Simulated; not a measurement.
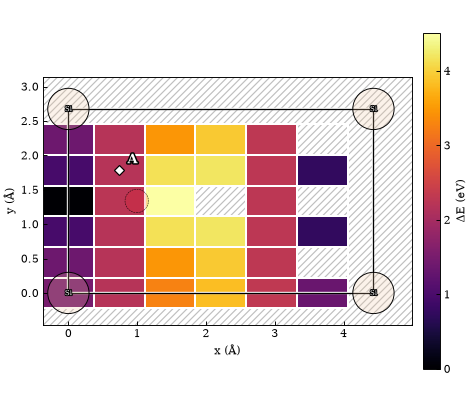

N on a two-dimensional sheet of SiO of the puckered type (4 atoms of substrate and one adsorbate in a 1 × 1 cell). N is moved over the surface cell; relaxed at each place: the height of the adsorbate's atoms; substrate rigid; the origin of the map has the adsorbate above Si1. Places are given modulo a cell vector. The map is drawn in real space over the plane of the surface. Grid: 6 × 6 points; 21 points were computed and 11 follow by symmetry. At 4 points there is no value. Energies: eV, counted from the lowest grid point. Energies and slopes of some neighbouring points disagree (a jump in structure or state, or too coarse a mesh). The magnetic moment jumps between some neighbouring points. With one adsorbate in each 1 × 1 cell, its nearest image is 2.7 Å away, so neighbouring adsorbates interact. These are results of an electronic-structure code, DFT PBE+D3(BJ), scalar-relativistic, plane waves, PAW, not measurements. Settings: cutoff 420 eV, k-mesh 6×10×1, gaussian smearing 0.05 eV, spin-polarised.

The picture shows one coloured cell a grid point, labelled circles for the atoms of the top layer and small ones for the second layer, the outline of one cell of the plane, hatched blanks where no value was computed, the point A.

Is A at rest? If not, where is it pushed?

A, at (1/6, 4/6) of the cell vectors, is not a stationary point. The computed force is 2.7 eV/Å in the plane, pointing left in the picture (components −2.7 and 0.1 eV/Å).

PAW datasets: the set soft_1.

Cost: a run of the calculation behind this (5 atoms in its input) took 1.8 h (wall time) on one thread of Arm Neoverse N1. Command: `dft run input.yaml --threads 1 --pin off --max-ram 3072MiB --backend cpu --events-out ev --progress --plain --runs-dir out`. The host was shared, and the program was a development build.
